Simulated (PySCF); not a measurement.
## Run report: C6H19NO6Ti2, geometry relaxation (part 3 of 4)

C6H19NO6Ti2 ([(OMe)3Ti]2NH); PBE0-D3(BJ)/def2-SVP geometry optimisation, gas phase (PySCF 2.14.0). The run did not end well. It belongs to a series of runs on one base structure; here: OMe, NH. The run did not end well; see the last part.

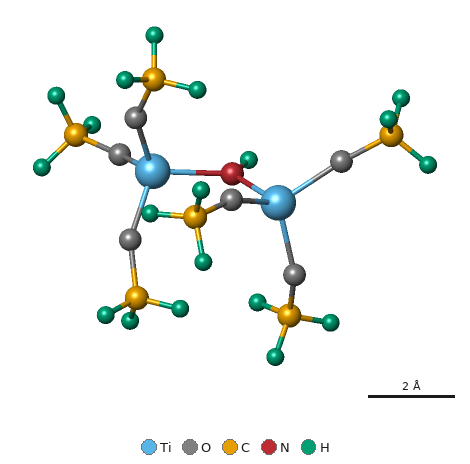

The geometry at step 33 of the log (ball-and-stick view, seen at a tilt).

**Trajectory as extended XYZ, continued**
```
34
Properties=species:S:1:pos:R:3:forces:R:3 step=26 energy=-66490.15670
Ti   -1.3946    0.7527    0.5248    0.0039  -0.0136  -0.0457
O    -0.5835    1.8866    1.6417    0.0004  -0.0187  -0.0083
C     0.5395    2.6636    1.8627   -0.0068   0.0049   0.0092
O    -2.9848    1.3803    0.0612   -0.0065  -0.0057   0.0034
C    -4.2225    1.9544    0.2704    0.0063   0.0046  -0.0027
O    -1.5577   -0.8622    1.2882    0.0139   0.0045   0.0425
C    -1.5806   -2.2337    1.1288   -0.0029   0.0070  -0.0009
N    -0.4082    0.5536   -1.0699   -0.0058  -0.0006  -0.0074
Ti    1.2498   -0.3298   -0.9439   -0.0227   0.0071  -0.0002
O     1.0185   -1.9650   -1.6018    0.0159  -0.0108   0.0058
C     0.2793   -2.9565   -2.2152    0.0067   0.0086  -0.0120
O     2.4841    0.5478   -1.8663    0.0161  -0.0047  -0.0191
C     3.6257    1.0713   -2.4339   -0.0243  -0.0081   0.0217
O     1.5141   -0.3747    0.8123   -0.0119   0.0051  -0.0100
C     1.6086   -0.9033    2.0892    0.0102   0.0030   0.0095
H     0.5943    2.9699    2.9232    0.0036  -0.0044   0.0011
H     1.4629    2.1090    1.6163    0.0008  -0.0030  -0.0004
H     0.5215    3.5837    1.2496   -0.0023   0.0020   0.0052
H    -4.1417    2.8873    0.8578    0.0010   0.0006   0.0008
H    -4.8971    1.2665    0.8121    0.0008   0.0003  -0.0007
H    -4.7013    2.2025   -0.6941    0.0019   0.0034   0.0024
H    -1.6874   -2.7375    2.1071    0.0010  -0.0002   0.0005
H    -0.6475   -2.5999    0.6607   -0.0001  -0.0010  -0.0024
H    -2.4256   -2.5584    0.4930   -0.0005  -0.0015   0.0015
H    -0.7733    0.8756   -1.9673    0.0056   0.0174   0.0063
H     0.4485   -3.9321   -1.7246   -0.0104  -0.0008   0.0054
H    -0.8033   -2.7352   -2.1720   -0.0024  -0.0010   0.0012
H     0.5642   -3.0645   -3.2778    0.0003   0.0016   0.0027
H     4.1437    0.3201   -3.0581    0.0001   0.0005  -0.0012
H     4.3361    1.4200   -1.6621    0.0025   0.0002  -0.0007
H     3.3813    1.9343   -3.0795    0.0016   0.0013  -0.0014
H     2.3912   -0.3811    2.6671    0.0016  -0.0009  -0.0020
H     0.6468   -0.7880    2.6162    0.0018   0.0026  -0.0024
H     1.8618   -1.9780    2.0573    0.0007   0.0003  -0.0013
34
Properties=species:S:1:pos:R:3:forces:R:3 step=28 energy=-66490.15972
Ti   -1.3906    0.7363    0.5128   -0.0027  -0.0319   0.0175
O    -0.5983    1.8713    1.6375    0.0038   0.0150  -0.0025
C     0.5124    2.6481    1.9133   -0.0194  -0.0153   0.0137
O    -2.9883    1.3440    0.0503   -0.0160  -0.0015  -0.0065
C    -4.2262    1.9183    0.2597    0.0180   0.0184   0.0001
O    -1.5292   -0.8746    1.2891    0.0125   0.0161  -0.0118
C    -1.5350   -2.2498    1.1666    0.0012  -0.0026   0.0035
N    -0.3961    0.5610   -1.0817    0.0098   0.0009  -0.0085
Ti    1.2632   -0.3174   -0.9570    0.0311  -0.0720  -0.0114
O     1.0261   -1.9546   -1.6167   -0.0107   0.0026   0.0276
C     0.2095   -2.8913   -2.2199   -0.0060   0.0038  -0.0173
O     2.5021    0.5335   -1.8958    0.0342   0.0622  -0.0347
C     3.6377    1.0480   -2.4861   -0.0687  -0.0393   0.0465
O     1.5386   -0.3635    0.7983   -0.0240   0.0264  -0.0392
C     1.6402   -0.8811    2.0778    0.0106  -0.0282   0.0412
H     0.5932    2.8342    2.9998    0.0047  -0.0037   0.0000
H     1.4401    2.1484    1.5805    0.0035   0.0049  -0.0023
H     0.4505    3.6303    1.4102    0.0044   0.0066  -0.0026
H    -4.1456    2.8453    0.8564   -0.0023  -0.0047   0.0107
H    -4.9046    1.2259    0.7902   -0.0024  -0.0008   0.0067
H    -4.7001    2.1792   -0.7034    0.0023  -0.0038  -0.0123
H    -1.5549   -2.7291    2.1627   -0.0020   0.0006  -0.0006
H    -0.6329   -2.6109    0.6378   -0.0009   0.0009   0.0003
H    -2.4199   -2.6073    0.6074    0.0020   0.0017  -0.0007
H    -0.7496    0.9060   -1.9751   -0.0081   0.0107   0.0022
H     0.3140   -3.8764   -1.7305   -0.0033  -0.0056   0.0055
H    -0.8544   -2.5941   -2.1637   -0.0003   0.0029  -0.0002
H     0.4727   -3.0193   -3.2858    0.0043  -0.0013   0.0027
H     4.1204    0.2997   -3.1409    0.0055   0.0025  -0.0038
H     4.3766    1.3647   -1.7278    0.0076   0.0045  -0.0015
H     3.3906    1.9292   -3.1051    0.0062   0.0076  -0.0060
H     2.4264   -0.3559    2.6480    0.0008   0.0034  -0.0049
H     0.6815   -0.7625    2.6101    0.0028   0.0112  -0.0042
H     1.8919   -1.9568    2.0544    0.0018   0.0078  -0.0072
34
Properties=species:S:1:pos:R:3:forces:R:3 step=30 energy=-66490.16197
Ti   -1.3822    0.7140    0.5032    0.0012   0.0047   0.0481
O    -0.6059    1.8463    1.6397    0.0051   0.0237  -0.0122
C     0.4930    2.6193    1.9646   -0.0021  -0.0086  -0.0008
O    -2.9828    1.3172    0.0445   -0.0098  -0.0213  -0.0036
C    -4.2162    1.9004    0.2540    0.0077   0.0155   0.0010
O    -1.4981   -0.8960    1.2813   -0.0033  -0.0003  -0.0430
C    -1.4825   -2.2734    1.1918    0.0027  -0.0077   0.0114
N    -0.3878    0.5598   -1.0953    0.0110  -0.0112  -0.0058
Ti    1.2688   -0.3238   -0.9797    0.0381  -0.0069   0.0058
O     1.0130   -1.9634   -1.6336   -0.0215   0.0051   0.0200
C     0.1307   -2.8495   -2.2236    0.0011  -0.0060  -0.0088
O     2.5028    0.5263   -1.9252   -0.0055   0.0253  -0.0339
C     3.6307    1.0439   -2.5243   -0.0145  -0.0128   0.0207
O     1.5600   -0.3537    0.7729   -0.0260  -0.0094   0.0022
C     1.6737   -0.8458    2.0623    0.0112   0.0010  -0.0025
H     0.6022    2.6952    3.0618    0.0035  -0.0017   0.0010
H     1.4229    2.1827    1.5575    0.0013   0.0010  -0.0001
H     0.3921    3.6460    1.5672   -0.0002   0.0008   0.0021
H    -4.1310    2.8180    0.8645   -0.0012  -0.0019   0.0046
H    -4.9045    1.2075    0.7712   -0.0011  -0.0006   0.0017
H    -4.6811    2.1779   -0.7092    0.0004  -0.0003  -0.0022
H    -1.4529   -2.7286    2.1989   -0.0035   0.0004  -0.0001
H    -0.5958   -2.6311    0.6357    0.0003   0.0020   0.0012
H    -2.3826   -2.6597    0.6782    0.0017   0.0016  -0.0025
H    -0.7391    0.9278   -1.9804   -0.0048   0.0006   0.0026
H     0.1782   -3.8377   -1.7310   -0.0012   0.0015   0.0016
H    -0.9115   -2.4850   -2.1559    0.0002   0.0031  -0.0041
H     0.3732   -2.9978   -3.2917    0.0038  -0.0026   0.0001
H     4.0927    0.3090   -3.2087    0.0017   0.0008  -0.0018
H     4.3889    1.3332   -1.7738    0.0017   0.0016  -0.0010
H     3.3822    1.9443   -3.1151    0.0011   0.0016  -0.0015
H     2.4720   -0.3152    2.6103    0.0011  -0.0005  -0.0010
H     0.7230   -0.7060    2.6036    0.0012   0.0017   0.0009
H     1.9158   -1.9236    2.0574   -0.0013  -0.0002  -0.0002
34
Properties=species:S:1:pos:R:3:forces:R:3 step=31 energy=-66490.16310
Ti   -1.3792    0.7059    0.5044    0.0049   0.0182   0.0318
O    -0.6037    1.8379    1.6416    0.0003   0.0170  -0.0131
C     0.4942    2.6082    1.9750    0.0088  -0.0017  -0.0045
O    -2.9811    1.3091    0.0496   -0.0064  -0.0245   0.0034
C    -4.2114    1.8971    0.2642    0.0014   0.0083   0.0007
O    -1.4888   -0.9068    1.2753   -0.0054  -0.0101  -0.0375
C    -1.4646   -2.2847    1.1949    0.0023  -0.0009   0.0138
N    -0.3880    0.5587   -1.0975    0.0027  -0.0105  -0.0011
Ti    1.2675   -0.3265   -0.9882    0.0261   0.0273   0.0145
O     1.0027   -1.9671   -1.6382   -0.0194   0.0032   0.0099
C     0.1023   -2.8368   -2.2266    0.0069  -0.0048  -0.0033
O     2.4958    0.5285   -1.9375   -0.0280  -0.0073  -0.0242
C     3.6228    1.0463   -2.5357    0.0231   0.0084   0.0014
O     1.5658   -0.3507    0.7632   -0.0228  -0.0253   0.0199
C     1.6853   -0.8343    2.0557    0.0119   0.0166  -0.0241
H     0.6228    2.6457    3.0722    0.0019  -0.0005   0.0013
H     1.4207    2.1953    1.5365   -0.0008  -0.0015   0.0003
H     0.3778    3.6476    1.6165   -0.0030  -0.0031   0.0047
H    -4.1216    2.8093    0.8821    0.0006   0.0009  -0.0010
H    -4.9028    1.2038    0.7770    0.0007  -0.0001  -0.0026
H    -4.6752    2.1833   -0.6970   -0.0003   0.0032   0.0052
H    -1.4325   -2.7332    2.2049   -0.0029   0.0003   0.0001
H    -0.5757   -2.6400    0.6410    0.0013   0.0010   0.0014
H    -2.3624   -2.6793    0.6836    0.0010  -0.0001  -0.0033
H    -0.7416    0.9348   -1.9784   -0.0001  -0.0030   0.0025
H     0.1314   -3.8254   -1.7331   -0.0019   0.0047  -0.0004
H    -0.9323   -2.4516   -2.1577    0.0002   0.0016  -0.0040
H     0.3406   -2.9905   -3.2948    0.0045  -0.0029   0.0003
H     4.0804    0.3159   -3.2281   -0.0016  -0.0006  -0.0002
H     4.3854    1.3268   -1.7860   -0.0027  -0.0009  -0.0005
H     3.3768    1.9528   -3.1183   -0.0023  -0.0028   0.0013
H     2.4906   -0.3041    2.5937    0.0016  -0.0031   0.0012
H     0.7394   -0.6839    2.6024   -0.0001  -0.0028   0.0024
H     1.9208   -1.9134    2.0567   -0.0024  -0.0042   0.0035
34
Properties=species:S:1:pos:R:3:forces:R:3 step=33 energy=-66490.16618
Ti   -1.3756    0.6905    0.5148    0.0080   0.0181  -0.0273
O    -0.5915    1.8212    1.6478   -0.0157  -0.0008  -0.0045
C     0.5077    2.5835    1.9928    0.0184   0.0006   0.0034
O    -2.9839    1.2928    0.0799   -0.0018  -0.0151   0.0224
C    -4.2015    1.8954    0.3257   -0.0084  -0.0042  -0.0037
O    -1.4716   -0.9334    1.2568    0.0012  -0.0165  -0.0090
C    -1.4224   -2.3116    1.1975    0.0012   0.0153   0.0116
N    -0.3982    0.5610   -1.0991   -0.0183   0.0132   0.0165
Ti    1.2560   -0.3244   -1.0088   -0.0065   0.0472   0.0189
O     0.9695   -1.9686   -1.6444   -0.0084   0.0045  -0.0158
C     0.0361   -2.7981   -2.2416    0.0120  -0.0033   0.0108
O     2.4642    0.5330   -1.9834   -0.0543  -0.0573   0.0080
C     3.5977    1.0344   -2.5803    0.0812   0.0402  -0.0320
O     1.5771   -0.3444    0.7387   -0.0092  -0.0276   0.0226
C     1.7179   -0.8099    2.0353    0.0114   0.0236  -0.0327
H     0.7056    2.5130    3.0782   -0.0031   0.0015   0.0006
H     1.4148    2.2437    1.4606   -0.0023  -0.0007  -0.0027
H     0.3449    3.6500    1.7514   -0.0018  -0.0059   0.0026
H    -4.0902    2.7874    0.9692    0.0041   0.0051  -0.0093
H    -4.8988    1.1991    0.8267    0.0029   0.0013  -0.0085
H    -4.6707    2.2156   -0.6223   -0.0004   0.0072   0.0154
H    -1.4122   -2.7456    2.2141    0.0002  -0.0006   0.0007
H    -0.5127   -2.6579    0.6727    0.0029  -0.0023   0.0017
H    -2.2987   -2.7268    0.6661   -0.0001  -0.0030  -0.0027
H    -0.7582    0.9589   -1.9678    0.0083  -0.0093  -0.0019
H     0.0173   -3.7864   -1.7470   -0.0050   0.0051  -0.0035
H    -0.9806   -2.3664   -2.1813    0.0010  -0.0017  -0.0029
H     0.2766   -2.9631   -3.3077    0.0069  -0.0021   0.0031
H     4.0407    0.3028   -3.2812   -0.0068  -0.0026   0.0025
H     4.3689    1.2953   -1.8320   -0.0086  -0.0041   0.0006
H     3.3676    1.9506   -3.1547   -0.0068  -0.0082   0.0049
H     2.5481   -0.2898    2.5445    0.0014  -0.0053   0.0029
H     0.7900   -0.6290    2.6034   -0.0010  -0.0059   0.0021
H     1.9285   -1.8940    2.0486   -0.0026  -0.0063   0.0052
34
Properties=species:S:1:pos:R:3:forces:R:3 step=35 energy=-66490.16847
Ti   -1.3739    0.6852    0.5331    0.0077  -0.0218  -0.0453
O    -0.5653    1.7959    1.6669   -0.0248   0.0086   0.0102
C     0.5352    2.5414    2.0412    0.0120  -0.0232   0.0084
O    -2.9916    1.2930    0.1431   -0.0040   0.0008   0.0221
C    -4.1911    1.9193    0.4169   -0.0067   0.0008  -0.0050
O    -1.4484   -0.9558    1.2308   -0.0009   0.0060   0.0068
C    -1.3692   -2.3326    1.2098    0.0057   0.0018  -0.0014
N    -0.4221    0.5855   -1.0996   -0.0133   0.0434   0.0341
Ti    1.2269   -0.3096   -1.0438   -0.0202  -0.0277  -0.0163
O     0.9105   -1.9532   -1.6698    0.0045   0.0141  -0.0249
C    -0.0527   -2.7540   -2.2587   -0.0069  -0.0027   0.0346
O     2.4137    0.5274   -2.0626   -0.0283  -0.0328   0.0308
C     3.5575    0.9937   -2.6703    0.0570   0.0238  -0.0287
O     1.5912   -0.3483    0.6946   -0.0024   0.0192  -0.0169
C     1.7752   -0.7887    1.9920    0.0104  -0.0103   0.0184
H     0.8208    2.3213    3.0866   -0.0075   0.0029   0.0001
H     1.4083    2.3191    1.4012   -0.0012   0.0073  -0.0069
H     0.3210    3.6235    1.9743    0.0060   0.0032  -0.0043
H    -4.0529    2.7855    1.0899    0.0046   0.0018  -0.0048
H    -4.9043    1.2246    0.8969    0.0009   0.0012  -0.0044
H    -4.6565    2.2856   -0.5162    0.0007   0.0022   0.0095
H    -1.4035   -2.7424    2.2359    0.0039   0.0001   0.0006
H    -0.4275   -2.6713    0.7392    0.0015  -0.0004   0.0028
H    -2.2080   -2.7782    0.6435   -0.0014  -0.0002   0.0016
H    -0.7875    1.0084   -1.9538    0.0067  -0.0064  -0.0067
H    -0.1202   -3.7290   -1.7422    0.0024  -0.0021  -0.0089
H    -1.0504   -2.2780   -2.2151    0.0015   0.0012  -0.0095
H     0.1888   -2.9526   -3.3188    0.0081  -0.0010   0.0055
H     3.9694    0.2491   -3.3764   -0.0048  -0.0017   0.0024
H     4.3440    1.2292   -1.9297   -0.0051  -0.0019   0.0014
H     3.3498    1.9170   -3.2415   -0.0041  -0.0040   0.0034
H     2.6461   -0.2896    2.4526   -0.0014  -0.0015  -0.0017
H     0.8821   -0.5630    2.5993    0.0007  -0.0020  -0.0038
H     1.9470   -1.8797    2.0238   -0.0014   0.0011  -0.0031
34
Properties=species:S:1:pos:R:3:forces:R:3 step=37 energy=-66490.17014
Ti   -1.3808    0.6958    0.5435    0.0003  -0.0152   0.0059
O    -0.5569    1.7891    1.6830   -0.0062   0.0214   0.0046
C     0.5617    2.5099    2.0529   -0.0032  -0.0139  -0.0002
O    -3.0076    1.3062    0.2008   -0.0104  -0.0076  -0.0118
C    -4.1969    1.9469    0.4840    0.0092   0.0107   0.0061
O    -1.4271   -0.9560    1.2132   -0.0142   0.0090  -0.0038
C    -1.3288   -2.3302    1.2337    0.0108  -0.0193  -0.0080
N    -0.4478    0.6326   -1.1009    0.0099   0.0190   0.0141
Ti    1.1917   -0.2849   -1.0809    0.0224  -0.0535  -0.0061
O     0.8592   -1.9205   -1.7160   -0.0051   0.0149  -0.0105
C    -0.1155   -2.7335   -2.2656   -0.0212  -0.0131   0.0121
O     2.3838    0.5368   -2.1057    0.0258   0.0243  -0.0080
C     3.5504    0.9692   -2.7014   -0.0385  -0.0198   0.0173
O     1.5933   -0.3539    0.6479   -0.0137   0.0374  -0.0199
C     1.8080   -0.8115    1.9338    0.0093  -0.0210   0.0186
H     0.9052    2.2112    3.0605    0.0028   0.0011   0.0002
H     1.3982    2.3463    1.3495    0.0015  -0.0010   0.0016
H     0.3409    3.5922    2.0829    0.0016   0.0037  -0.0017
H    -4.0426    2.8058    1.1627   -0.0015  -0.0031   0.0058
H    -4.9180    1.2583    0.9604   -0.0013  -0.0002   0.0041
H    -4.6611    2.3289   -0.4429    0.0009  -0.0024  -0.0067
H    -1.3735   -2.7121    2.2702    0.0030   0.0016   0.0000
H    -0.3752   -2.6692    0.7875   -0.0022   0.0037  -0.0004
H    -2.1515   -2.8039    0.6666   -0.0026   0.0028   0.0049
H    -0.8197    1.0633   -1.9483    0.0018   0.0086  -0.0009
H    -0.1900   -3.6874   -1.7121    0.0053  -0.0035  -0.0027
H    -1.1088   -2.2473   -2.2353    0.0027   0.0032  -0.0039
H     0.1178   -2.9753   -3.3184    0.0037  -0.0031   0.0002
H     3.9359    0.2189   -3.4157    0.0032   0.0007  -0.0012
H     4.3393    1.1630   -1.9519    0.0041   0.0014  -0.0001
H     3.3787    1.9075   -3.2591    0.0035   0.0030  -0.0017
H     2.7001   -0.3325    2.3748   -0.0024   0.0033  -0.0021
H     0.9367   -0.5796    2.5698   -0.0003   0.0025  -0.0017
H     1.9628   -1.9056    1.9493    0.0009   0.0046  -0.0041
34
Properties=species:S:1:pos:R:3:forces:R:3 step=38 energy=-66490.17078
Ti   -1.3829    0.7006    0.5489    0.0038   0.0031   0.0248
O    -0.5547    1.7851    1.6940    0.0000   0.0171   0.0008
C     0.5741    2.4924    2.0595   -0.0026  -0.0017  -0.0027
O    -3.0146    1.3112    0.2316   -0.0092  -0.0159  -0.0284
C    -4.1978    1.9590    0.5241    0.0123   0.0104   0.0112
O    -1.4127   -0.9583    1.1993   -0.0194  -0.0006  -0.0109
C    -1.3069   -2.3313    1.2366    0.0140  -0.0152  -0.0023
N    -0.4584    0.6625   -1.1010    0.0170  -0.0003   0.0011
Ti    1.1733   -0.2719   -1.1043    0.0240  -0.0442   0.0062
O     0.8262   -1.9035   -1.7419   -0.0139   0.0143  -0.0038
C    -0.1593   -2.7227   -2.2624   -0.0116  -0.0077  -0.0033
O     2.3694    0.5435   -2.1296    0.0344   0.0321  -0.0281
C     3.5506    0.9542   -2.7136   -0.0617  -0.0271   0.0291
O     1.5961   -0.3510    0.6183   -0.0120   0.0244  -0.0008
C     1.8285   -0.8196    1.8975    0.0043  -0.0122   0.0001
H     0.9508    2.1511    3.0413    0.0037   0.0000   0.0001
H     1.3879    2.3639    1.3229    0.0024  -0.0042   0.0037
H     0.3518    3.5716    2.1443   -0.0012   0.0002  -0.0002
H    -4.0338    2.8118    1.2081   -0.0031  -0.0026   0.0066
H    -4.9221    1.2725    0.9988   -0.0014  -0.0005   0.0047
H    -4.6630    2.3509   -0.3980    0.0004  -0.0020  -0.0082
H    -1.3404   -2.7003    2.2783    0.0016   0.0012  -0.0003
H    -0.3551   -2.6705    0.7869   -0.0037   0.0028  -0.0023
H    -2.1319   -2.8165    0.6826   -0.0024   0.0029   0.0044
H    -0.8330    1.1025   -1.9424    0.0011   0.0134   0.0038
H    -0.2375   -3.6619   -1.6847    0.0054  -0.0004   0.0008
H    -1.1484   -2.2279   -2.2384    0.0004   0.0015   0.0013
H     0.0650   -2.9934   -3.3101    0.0018  -0.0026  -0.0006
H     3.9214    0.2029   -3.4345    0.0048   0.0013  -0.0023
H     4.3390    1.1195   -1.9569    0.0064   0.0019  -0.0009
H     3.4049    1.9029   -3.2607    0.0048   0.0040  -0.0030
H     2.7280   -0.3460    2.3290   -0.0015   0.0032   0.0003
H     0.9670   -0.5906    2.5478   -0.0008   0.0015   0.0007
H     1.9807   -1.9140    1.9018    0.0019   0.0022  -0.0017
34
Properties=species:S:1:pos:R:3:forces:R:3 step=40 energy=-66490.17173
Ti   -1.3827    0.7050    0.5559    0.0091   0.0263   0.0305
O    -0.5615    1.7866    1.7103    0.0044  -0.0115  -0.0076
C     0.5783    2.4791    2.0705    0.0037   0.0128  -0.0011
O    -3.0212    1.3088    0.2594   -0.0060  -0.0189  -0.0300
C    -4.1915    1.9661    0.5821    0.0056   0.0031   0.0108
O    -1.3925   -0.9640    1.1787   -0.0114  -0.0157  -0.0159
C    -1.2790   -2.3363    1.2277    0.0085   0.0145   0.0135
N    -0.4619    0.7019   -1.0966    0.0094  -0.0120  -0.0194
Ti    1.1553   -0.2577   -1.1310   -0.0047   0.0022   0.0193
O     0.7802   -1.8843   -1.7671   -0.0190   0.0084   0.0025
C    -0.2223   -2.7011   -2.2598    0.0184   0.0017  -0.0160
O     2.3514    0.5506   -2.1629    0.0047   0.0039  -0.0223
C     3.5520    0.9260   -2.7292   -0.0228  -0.0055   0.0100
O     1.6035   -0.3398    0.5846    0.0095  -0.0145   0.0264
C     1.8567   -0.8292    1.8526   -0.0080   0.0097  -0.0221
H     0.9905    2.0932    3.0211   -0.0009  -0.0018   0.0010
H     1.3665    2.3899    1.3010    0.0006  -0.0047   0.0029
H     0.3562    3.5521    2.2146   -0.0009  -0.0029   0.0002
H    -4.0066    2.8039    1.2792   -0.0007   0.0012   0.0001
H    -4.9167    1.2800    1.0563    0.0003  -0.0003  -0.0006
H    -4.6659    2.3790   -0.3262   -0.0001   0.0014   0.0003
H    -1.2697   -2.6931    2.2741    0.0006  -0.0011  -0.0001
H    -0.3437   -2.6756    0.7452   -0.0017  -0.0017  -0.0034
H    -2.1236   -2.8300    0.7125   -0.0008  -0.0014   0.0006
H    -0.8349    1.1666   -1.9256    0.0018   0.0090   0.0072
H    -0.3109   -3.6237   -1.6578   -0.0016   0.0007   0.0034
H    -1.2028   -2.1896   -2.2437   -0.0028  -0.0015   0.0062
H    -0.0078   -3.0030   -3.3011   -0.0021   0.0028  -0.0008
H     3.9032    0.1729   -3.4583    0.0014   0.0004  -0.0015
H     4.3391    1.0518   -1.9633    0.0019   0.0001  -0.0012
H     3.4470    1.8875   -3.2634    0.0012   0.0009  -0.0018
H     2.7551   -0.3516    2.2816    0.0010  -0.0004   0.0031
H     1.0003   -0.6219    2.5169   -0.0005  -0.0019   0.0031
H     2.0222   -1.9213    1.8348    0.0020  -0.0035   0.0027
```

The PBE0-D3(BJ)/def2-SVP geometry optimisation behind this (34 atoms in its input) lasted 26 min of wall time on 2 threads of AMD EPYC 9R45, with a peak memory of 4 GiB. The host was shared, so the time is rough.
